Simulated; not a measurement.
Frequency calculation of Si₂NH₆Cl

The run: frequency calculation of Si₂NH₆Cl, SMILES N[SiH]([SiH3])Cl. Method and program: B3LYP/6-31G*, RKS.

The geometry was optimised with B3LYP/6-31G*. Figures and captions count atoms from 1; the log counts them from 0 in places.

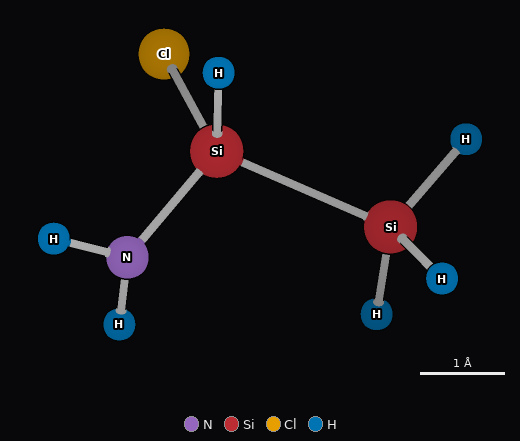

Figure 1. The input geometry (ball-and-stick view, seen at a tilt). Bond lengths as drawn: Cl–Si 2.12 Å, H–N 1.01 Å, H–Si 1.48 to 1.49 Å, N–Si 1.72 Å and Si–Si 2.35 Å.

Input
```yaml
basis:
  gaussian: {orbitals: "6-31G*"}
crystal:
  periodic: [false, false, false]
  atoms:
    - {symbol: "N", position_ang: [-0.486456, 1.657116, -0.470738]}
    - {symbol: Si, position_ang: [-0.093673, 0.017933, -0.834208]}
    - {symbol: Si, position_ang: [0.679344, -1.037827, 1.113037]}
    - {symbol: Cl, position_ang: [-1.702681, -1.135232, -1.585007]}
    - {symbol: H, position_ang: [-1.079278, 1.870223, 0.323629]}
    - {symbol: H, position_ang: [-0.659057, 2.308194, -1.229465]}
    - {symbol: H, position_ang: [0.890676, 0.055364, -1.942661]}
    - {symbol: H, position_ang: [0.890136, -2.489742, 0.872866]}
    - {symbol: H, position_ang: [-0.320611, -0.869864, 2.204246]}
    - {symbol: H, position_ang: [1.964600, -0.427366, 1.551400]}
hamiltonian: {xc: {name: B3LYP}}
phonons: {temperatures: {t_min: 298.15, t_max: 298.15, t_step: 1}}
```

Machine: 1 thread of Intel Xeon @ 2.50GHz (Skylake/Cascade Lake), 16 GiB of memory available, shared host.

Run as:
```bash
dft run job.yaml --threads 1 --pin off --max-ram 3480MiB --events-out events.jsonl --progress --plain --runs-dir runs
```

Output
```
Functional definition: B3LYP
  name "B3LYP"
  parameter a0 = 0.2
  parameter ax = 0.72
  parameter ac = 0.81
  exchange = (1 - a0 - ax)*slater_x + ax*b88_x + a0*exact_x
  correlation = (1 - ac)*vwn_rpa_c + ac*lyp_c
897 factors; integrals over basis functions are off by at most 7.5e-4 eV
mean field evaluation 1: about -29862.0664 eV, gradient 5.3e1 eV
mean field evaluation 2: about -29851.2629 eV, gradient 8.3e1 eV
mean field evaluation 4: about -29867.6496 eV, gradient 3.1e0 eV
mean field evaluation 8: about -29867.6907 eV, gradient 3.3e-2 eV
mean field -29867.69073844 eV, -1097.6173895897 hartree, gradient 1.3e-5 eV, S^2 0.000000; 0 other end points of the search recorded, 0 dependent functions left out
the calculation of the forces begins
reference -29867.69100598 eV, -1097.6173994218 hartree; 29, 29 occupied and 55, 55 virtual orbitals, 897 factors
these checks for a lower state are left out or cut short: stability, starts, cluster_reference, orbital_swaps, neighbouring_geometries, increment
897 factors; integrals over basis functions are off by at most 7.5e-4 eV
mean field evaluation 16: about -29867.6762 eV, gradient 1.4e-1 eV
mean field -29867.69066605 eV, -1097.6173869297 hartree, gradient 2.2e-6 eV, S^2 0.000000; 0 other end points of the search recorded, 0 dependent functions left out
[... from here on the field's lines of each further geometry are left out, up to the last ...]
the calculation of the forces begins
reference -29867.69099514 eV, -1097.6173990232 hartree; 29, 29 occupied and 55, 55 virtual orbitals, 897 factors
these checks for a lower state are left out or cut short: stability, starts, cluster_reference, orbital_swaps, neighbouring_geometries, increment
897 factors; integrals over basis functions are off by at most 7.5e-4 eV
mean field -29867.69072935 eV, -1097.6173892559 hartree, gradient 1.0e-6 eV, S^2 0.000000; 0 other end points of the search recorded, 0 dependent functions left out
the calculation of the forces begins
reference -29867.69099690 eV, -1097.6173990881 hartree; 29, 29 occupied and 55, 55 virtual orbitals, 897 factors
Total energy: -29867.69100598 eV, -1097.6173994218 hartree
Atom 0 at    -0.486456     1.657116    -0.470738 Å, force    -0.000371     0.000049    -0.000184 eV/Å
Atom 1 at    -0.093673     0.017933    -0.834208 Å, force    -0.000346    -0.000255     0.001333 eV/Å
Atom 2 at     0.679344    -1.037827     1.113037 Å, force    -0.000044    -0.000051     0.000120 eV/Å
Atom 3 at    -1.702681    -1.135232    -1.585007 Å, force    -0.000124     0.000769    -0.000101 eV/Å
Atom 4 at    -1.079278     1.870223     0.323629 Å, force    -0.000380    -0.000024    -0.000506 eV/Å
Atom 5 at    -0.659057     2.308194    -1.229465 Å, force     0.000396    -0.000304     0.000254 eV/Å
Atom 6 at     0.890676     0.055364    -1.942661 Å, force     0.000314    -0.000060    -0.000333 eV/Å
Atom 7 at     0.890136    -2.489742     0.872866 Å, force     0.000449    -0.000223     0.000172 eV/Å
Atom 8 at    -0.320611    -0.869864     2.204246 Å, force    -0.000058     0.000078    -0.000410 eV/Å
Atom 9 at     1.964600    -0.427366     1.551400 Å, force     0.000163     0.000022    -0.000345 eV/Å
Dipole moment:     0.096961     0.441191     0.165775 e Å
Vibrations: 90.78 126.53 173.94 232.21 304.50 404.82 468.13 514.53 518.34 546.38 716.69 828.39 861.13 890.47 942.17 947.26 950.11 1627.99 2234.26 2246.21 2258.79 2268.43 3549.00 3641.72 cm⁻¹, zero-point energy 1.695037 eV
```

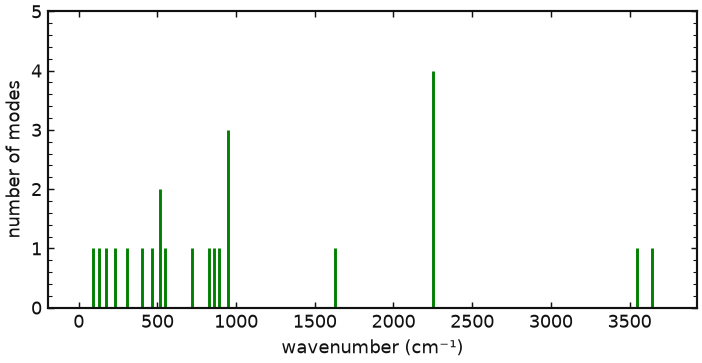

Figure 2. Harmonic vibrational wavenumbers from the force constants; neighbouring modes closer than 16 cm⁻¹ are counted in one stick. 24 modes from 91 to 3642 cm⁻¹, none imaginary.

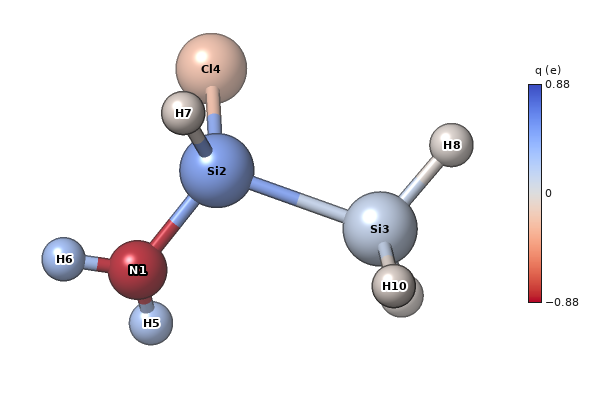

Figure 3. Mulliken charges, as the colour of each atom (ball-and-stick view, seen on its broad side; atoms are numbered from 1 in the order of the input; Mulliken charges depend strongly on the basis). By element: N −0.84, Si +0.14 to +0.52, Cl −0.30 and H −0.06 to +0.34 e.

Summary

| quantity | value |
| --- | --- |
| outcome | converged |
| total energy | −1097.617399 hartree |
| basis functions | 84 |
| largest force | 0.001 eV/Å |
| zero-point energy | 0.062291 hartree |
| dipole moment | 2.31 D |
| wavenumbers, lowest and highest | 91 and 3642 cm⁻¹ |
| wall time | 5.3 min |
| peak memory | 0.2 GiB |
